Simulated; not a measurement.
**CH5B2O: vertical energies of changing the electron count**

What does it cost to change the electron count of CH5B2O? Wanted for CH5B2O: vertical energies of changing the electron count. SMILES: BOB[CH2].

All numbers are computed with the Python package of the program. Level of theory: B3LYP/def2-SVPD.

## (1) The structure

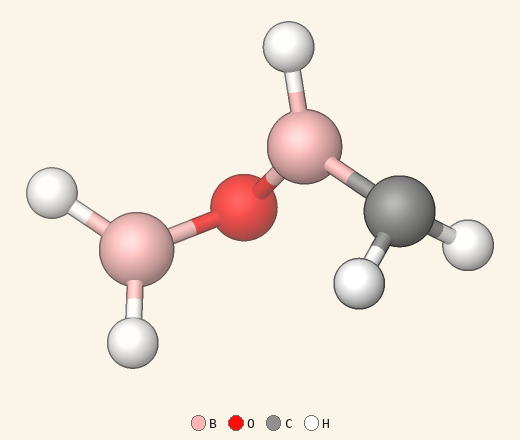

The starting structure, viewed from a chosen angle; boron pink, oxygen red, carbon grey, hydrogen white.

The script holds or builds the structure itself.

## (2) Script

Input file ip_ch5b2o.py:

```python
# -*- coding: utf-8 -*-
'''Removing and adding an electron on CH5B2O at fixed geometry.'''

import logging
import sys

import dft as az

logging.basicConfig(stream=sys.stdout, format='%(levelname)s %(message)s')
log = logging.getLogger('ch5b2o')
log.setLevel(logging.INFO)


def total_energy(molecule, charge=0, unpaired=0):
    calc = molecule.calculation().basis(gaussian='def2-SVPD').functional('b3lyp')
    if charge:
        calc = calc.charge(charge)
    if unpaired:
        calc = calc.spin('collinear', total=unpaired)
    return calc.run().report['free_energy_ev']

GEOMETRY = '''
B    -1.63520    0.05350   -0.04160
O    -0.53740    0.67250   -0.78560
B     0.61170    0.65990    0.12160
C     1.67550   -0.51800    0.05470
H    -1.82620   -1.11020   -0.12560
H    -2.37510    0.72410    0.59130
H     0.80140    1.57430    0.84650
H     2.10170   -0.57610   -0.96790
H     1.18370   -1.48010    0.30670
'''

molecule = az.Crystal.molecule()
for line in GEOMETRY.strip().splitlines():
    symbol, *xyz = line.split()
    molecule = molecule.atom(symbol, [float(v) for v in xyz])

# delta-SCF style differences, no relaxation
parent = total_energy(molecule, 0, 1)
cation = total_energy(molecule, 1, 0)
log.info(f'E(N)   = {parent:.5f} eV')
log.info(f'E(N-1) = {cation:.5f} eV  (0 unpaired)')
log.info(f'vertical ionisation energy {cation - parent:.3f} eV')
anion = total_energy(molecule, -1, 0)
log.info(f'E(N+1) = {anion:.5f} eV  (0 unpaired)')
log.info(f'vertical electron affinity {parent - anion:.3f} eV' + ('' if anion < parent else ' (unbound in this basis)'))
log.info(f'fundamental gap IP - EA = {cation + anion - 2 * parent:.3f} eV')
```

## (3) The input behind the calls

The engine receives this input (first run):

```yaml
crystal:
  periodic: [false, false, false]
  atoms:
    - { symbol: B, position_ang: [-1.6352, 0.0535, -0.0416] }
    - { symbol: O, position_ang: [-0.5374, 0.6725, -0.7856] }
    - { symbol: B, position_ang: [0.6117, 0.6599, 0.1216] }
    - { symbol: C, position_ang: [1.6755, -0.518, 0.0547] }
    - { symbol: H, position_ang: [-1.8262, -1.1102, -0.1256] }
    - { symbol: H, position_ang: [-2.3751, 0.7241, 0.5913] }
    - { symbol: H, position_ang: [0.8014, 1.5743, 0.8465] }
    - { symbol: H, position_ang: [2.1017, -0.5761, -0.9679] }
    - { symbol: H, position_ang: [1.1837, -1.4801, 0.3067] }
basis:
  gaussian:
    orbitals: def2-SVPD
hamiltonian:
  xc: b3lyp
magnetization:
  spin_polarized: true
  initial_magnetization: 1.0
```

## (4) Launch

On the command line:

```
$ python ip_ch5b2o.py
```

The log of the run:

```text
INFO E(N)   = -4513.87590 eV
INFO E(N-1) = -4504.01041 eV  (0 unpaired)
INFO vertical ionisation energy 9.865 eV
INFO E(N+1) = -4514.47589 eV  (0 unpaired)
INFO vertical electron affinity 0.600 eV
INFO fundamental gap IP - EA = 9.266 eV
```

Run time: 36 s. Hardware: 1 thread of Arm Neoverse N1, shared host; peak memory 0.33 GiB.

## (5) Inputs of later runs

The engine's inputs for the other runs:

Run 2, against run 1:

```diff
@@ -18,3 +18 @@
-magnetization:
-  spin_polarized: true
-  initial_magnetization: 1.0
+total_charge: 1.0
```

Run 3, against run 1:

```diff
@@ -18,3 +18 @@
-magnetization:
-  spin_polarized: true
-  initial_magnetization: 1.0
+total_charge: -1.0
```

## (6) The engine's runs

One row for each of the 3 runs:

```tsv
run	system	unpaired or total moment	energy (eV)	<S²>	SCF cycles	CPU time (s)
1	CH5B2O	1	-4513.8759	0.75	18	11
2	CH5B2O, charge +1	not set	-4504.0104	0.00	20	6
3	CH5B2O, charge -1	not set	-4514.4759	0.00	36	19
```

Totals carry meaning only in balanced differences at one level of theory.

## (7) Summary of results

| quantity | value |
| --- | --- |
| vertical ionisation energy | 9.865 eV |
| vertical electron affinity | 0.600 eV |
| runs compared | 3 |

In words: The ionisation energy is a difference of two total energies at the neutral geometry. The anion lies below the neutral molecule at this geometry. At this unrelaxed geometry removing an electron costs 9.87 eV and adding one releases 0.60 eV. The geometry is a force-field or estimated start, not a minimum of this method, and the basis set is short of its limit. All parts are taken at fixed geometry, without zero-point energy. At an unrelaxed start these energies can be a whole eV from those at the minimum, and a small affinity can change sign. The species is open-shell (spin multiplicity 2). b3lyp holds the VWN-RPA fit, as in Gaussian; the form of ORCA and Turbomole is b3lyp5. The spin of the ions was assumed; an unrestricted or higher-spin state can lie lower by tenths of an eV.
